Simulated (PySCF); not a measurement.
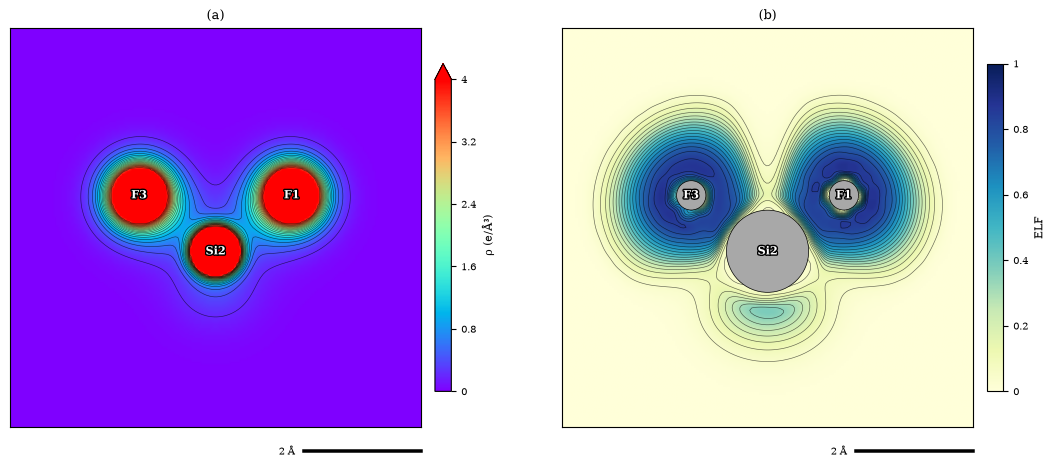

Figure. F2H2Si (SMILES F[SiH2]F). (a) total electron density; (b) ELF on the plane of atoms F1, Si2 and F3. Grey discs cover the atomic cores in the ELF map.

Geometry: PBE0-D3(BJ)/def2-SVP.

Level of theory: PySCF 2.14.0, density-fitted response routines, DFT single point, gas phase, functional wB97X.

```xyz
5

F    -1.1526   -1.0297   -0.3004
Si   -0.0046    0.0598    0.0018
F     1.4074   -0.7163    0.0313
H    -0.2517    0.6465    1.3385
H     0.0196    1.0414   -1.1065
```

### What do the fields say about this system?

Atoms in the plane: F and Si. Si–F (1.61 Å): the density is about 1.2 e/Å³ at the midpoint; the ELF peaks at about 0.85 in the valence shell of F, 0.6 Å from its nucleus, and is about 0.55 at the midpoint. The ELF also peaks beside F3 and F1, away from the bonds: lone-pair regions.

Time and hardware: the PySCF run behind this (5 atoms in its input) took 2.2 s of wall time on one thread of Arm Neoverse V2, with a peak memory of 0.41 GiB. The host was shared with other jobs.
